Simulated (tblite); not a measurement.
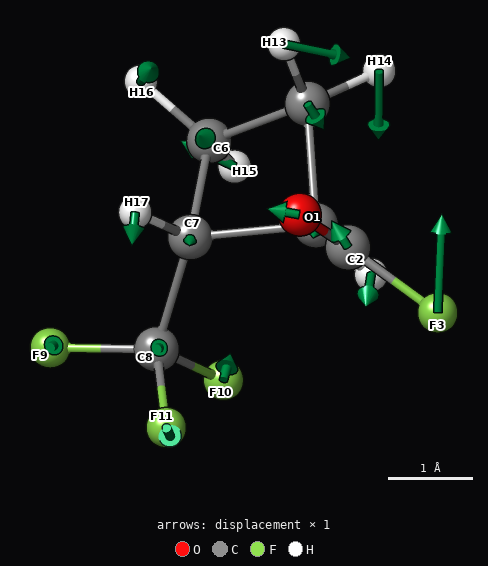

A relaxation of C$_{6}$H$_{6}$F$_{4}$O. The starting structure is drawn; green arrows show the displacements, at their true length. The two geometries are superimposed by the best rigid fit.

The picture is a ball-and-stick view, seen from a free direction.

Computed with tblite 0.8.0, GFN2-xTB geometry optimisation, gas phase. 

Q: What did the optimiser do to the structure, and how much energy did it gain?

A: The atom that moves furthest after the best rigid fit is an F atom (1.22 Å). By element the largest moves are F 1.22 Å, H 1.02 Å, C 0.45 Å, O 0.42 Å. Among the contacts that change: C–C 1.544 → 1.491 Å, C–O 1.215 → 1.179 Å, C–H 1.114 → 1.092 Å, C–C 1.557 → 1.539 Å. Among the angles between lasting bonds that change: C–C–C 118.8° → 112.9°, F–C–C 115.6° → 110.2°, C–C–C 118.1° → 114.2°. Groups turn about C–C by about 45°, C–C by about 35°, C–C by about 35°. The energy falls by 6.72 kcal/mol in 82 geometry steps. Cost: 0.56 s on 1 thread of Arm Neoverse V1 (shared host).
